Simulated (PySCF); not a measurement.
## KNa: excited-state calculation

System: KNa (Sodium Potassium), SMILES [Na][K].
Method: ADC(2)/TZP, RHF, sfX2C (PySCF 2.14.0).

The geometry was optimised with BHLYP/6-311+G*.

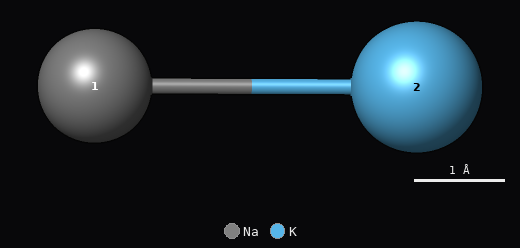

**Figure 1.** The input geometry (ball-and-stick view, seen on its broad side; atoms are numbered from 1 in the order of the input). Sticks mark near contacts. Bond lengths as drawn: K–Na 3.60 Å.

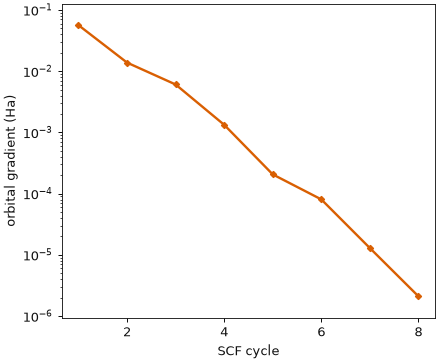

**Figure 2.** Convergence of the self-consistent field: orbital gradient against the SCF cycle. The residual falls at every step.

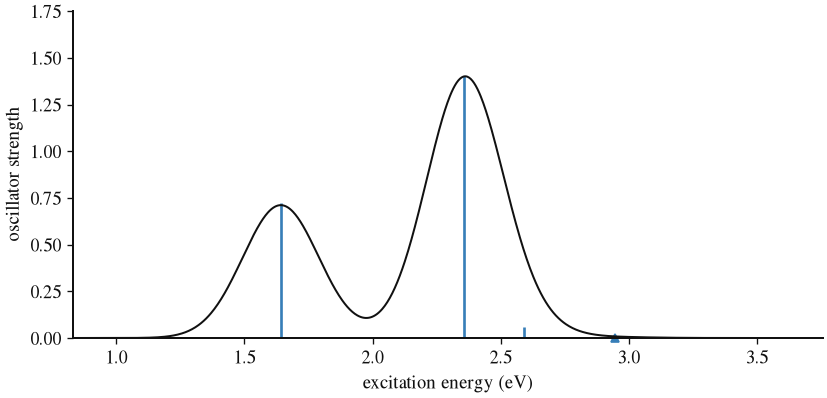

**Figure 3.** Computed excitations as sticks (degenerate states added up, dark ones marked on the axis), with a Gaussian envelope of 0.35 eV full width at half maximum, scaled to the tallest. Of the 6 states the lowest lies at 1.64 eV (f = 0.720); the strongest line is at 2.36 eV, or 526 nm (f = 1.401, summed over 2 states that lie within 0.004 eV).

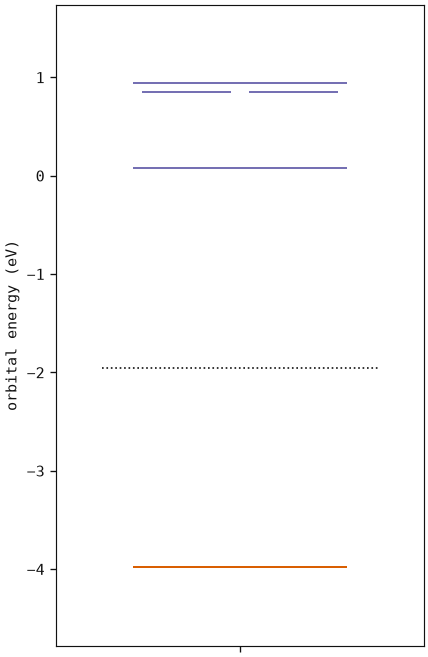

**Figure 4.** Orbital energies near the frontier (SCF reference); the dotted line parts filled from empty levels, and levels within 0.02 eV of each other stand side by side. Highest filled −3.98 eV, lowest empty 0.07 eV, 4.05 eV apart.

The input that produced these results follows, with the program's output.

### Input (run.py)
```python
from pyscf import gto, scf, adc

mol = gto.Mole()
mol.atom = 'input.xyz'
mol.verbose = 4
mol.basis = 'tzp'
mol.charge = 0
mol.max_memory = 1860
mol.build()

calc0 = scf.RHF(mol)
calc0 = calc0.sfx2c1e()
calc0.kernel()

myadc = adc.ADC(calc0, frozen=6)
myadc.method = 'adc(2)'

myadc.method_type = 'ee'
e, vec, osc, x = myadc.kernel(nroots=6)

roots = e * 27.211386
print('root  energy (eV)  strength')
for i, (w, f) in enumerate(zip(roots, osc), 1):
    print('%3d %10.4f %10.5f' % (i, w, f))
```

### File input.xyz
```
2
KNa
Na     0.155855     0.073285    -0.204666
K     -0.020790     0.072642     3.394612
```

Launched with:
```bash
OMP_NUM_THREADS=1 python run.py
```

### Output
```
PySCF version 2.14.0

[INPUT] num. atoms = 2
[INPUT] num. electrons = 30
[INPUT] charge = 0
[INPUT] spin (= nelec alpha-beta = 2S) = 0
[INPUT] symmetry False subgroup None
[INPUT] Mole.unit = angstrom
[INPUT] Symbol           X                Y                Z      unit          X                Y                Z       unit  Magmom
[INPUT]  1 Na     0.155855000000   0.073285000000  -0.204666000000 AA    0.294523265144   0.138488579039  -0.386762687010 Bohr   0.0
[INPUT]  2 K     -0.020790000000   0.072642000000   3.394612000000 AA   -0.039287406130   0.137273485141   6.414886979162 Bohr   0.0

nuclear repulsion = 30.6908996811459
number of shells = 34
number of NR pGTOs = 132
number of NR cGTOs = 84
basis = tzp
ecp = {}

******** <class 'pyscf.x2c.sfx2c1e.sfX2C1eRHF'> ********
method = sfX2C1eRHF
initial guess = minao
damping factor = 0
level_shift factor = 0
DIIS = <class 'pyscf.scf.diis.CDIIS'>
diis_start_cycle = 1
diis_space = 8
diis_damp = 0
SCF conv_tol = 1e-09
SCF conv_tol_grad = None
SCF max_cycles = 50
direct_scf = True
direct_scf_tol = 1e-13

******** <class 'pyscf.x2c.sfx2c1e.SpinFreeX2CHelper'> ********
approx = 1e
xuncontract = 1
Set gradient conv threshold to 3.16228e-05
Initial guess from minao.
init E= -763.2678877761
  HOMO = -0.124485180255676  LUMO = -0.0233608839814302  gap/eV = 2.75173
cycle= 1 E= -763.324801738697  delta_E= -0.0569  |g|= 0.0564  |ddm|= 0.898
  HOMO = -0.146725418978093  LUMO = -0.000174204866612733  gap/eV = 3.98786
cycle= 2 E= -763.326079730233  delta_E= -0.00128  |g|= 0.0138  |ddm|= 0.122
  HOMO = -0.147458178687828  LUMO = 0.0016704238250141  gap/eV = 4.05800
cycle= 3 E= -763.326257390066  delta_E= -0.000178  |g|= 0.00606  |ddm|= 0.0421
  HOMO = -0.146693786301512  LUMO = 0.00257134153904355  gap/eV = 4.06171
cycle= 4 E= -763.326299247709  delta_E= -4.19e-05  |g|= 0.00133  |ddm|= 0.0262
  HOMO = -0.146410846668061  LUMO = 0.0027678172565001  gap/eV = 4.05936
cycle= 5 E= -763.326302637688  delta_E= -3.39e-06  |g|= 0.000206  |ddm|= 0.00871
  HOMO = -0.146383329069693  LUMO = 0.00276046936186445  gap/eV = 4.05841
cycle= 6 E= -763.326302752309  delta_E= -1.15e-07  |g|= 8.04e-05  |ddm|= 0.00131
  HOMO = -0.146371742221646  LUMO = 0.00275565123647437  gap/eV = 4.05796
cycle= 7 E= -763.326302769997  delta_E= -1.77e-08  |g|= 1.29e-05  |ddm|= 0.000714
  HOMO = -0.146372755728549  LUMO = 0.00275475675282873  gap/eV = 4.05797
cycle= 8 E= -763.326302770236  delta_E= -2.38e-10  |g|= 2.1e-06  |ddm|= 9.97e-05
  HOMO = -0.14637301649006  LUMO = 0.00275477312662268  gap/eV = 4.05797
Extra cycle  E= -763.326302770243  delta_E= -7.05e-12  |g|= 7.09e-07  |ddm|= 1.63e-05
converged SCF energy = -763.326302770243

******** <class 'pyscf.adc.radc.RADC'> ********
******** ADC Orbital Information ********
Number of Frozen Occupied Orbitals: 6
Number of Frozen Virtual Orbitals: 0
Number of Active Occupied Orbitals: 9
Number of Active Virtual Orbitals: 69
*****************************************
Reference correlation energy (doubles): -0.24123485
MP2 correlation energy of reference state (a.u.) = -0.24123485

******** <class 'pyscf.adc.radc_ee.RADCEE'> ********
max_space = 12
max_cycle = 50
conv_tol = 1e-08

*************************************************************
        ADC calculation summary (singlet states only)
*************************************************************
adc(2) root 0  |  Energy (Eh) =   0.0603435829  |  Energy (eV) =   1.64203253  |  Osc. strength = 0.72025704  |  conv = True
adc(2) root 1  |  Energy (Eh) =   0.0866802211  |  Energy (eV) =   2.35868896  |  Osc. strength = 0.70046371  |  conv = True
adc(2) root 2  |  Energy (Eh) =   0.0866802211  |  Energy (eV) =   2.35868896  |  Osc. strength = 0.70046371  |  conv = True
adc(2) root 3  |  Energy (Eh) =   0.0952137587  |  Energy (eV) =   2.59089834  |  Osc. strength = 0.05944571  |  conv = True
adc(2) root 4  |  Energy (Eh) =   0.1082415439  |  Energy (eV) =   2.94540243  |  Osc. strength = 0.00231594  |  conv = True
adc(2) root 5  |  Energy (Eh) =   0.1082415439  |  Energy (eV) =   2.94540244  |  Osc. strength = 0.00231594  |  conv = True
root  energy (eV)  strength
  1     1.6420    0.72026
  2     2.3587    0.70046
  3     2.3587    0.70046
  4     2.5909    0.05945
  5     2.9454    0.00232
  6     2.9454    0.00232
```

### Results in brief

```csv
quantity,value
outcome,converged
SCF energy,−763.326303 hartree
correlation energy,−0.241235 hartree
basis functions,84
HOMO of the SCF reference,−3.98 eV
LUMO of the SCF reference,0.07 eV
lowest excitation,1.64 eV
hardware,"1 thread of Intel Xeon @ 2.90GHz (Ice Lake), 16 GiB of memory available, shared host"
wall time,15 s
peak memory,0.73 GiB
```
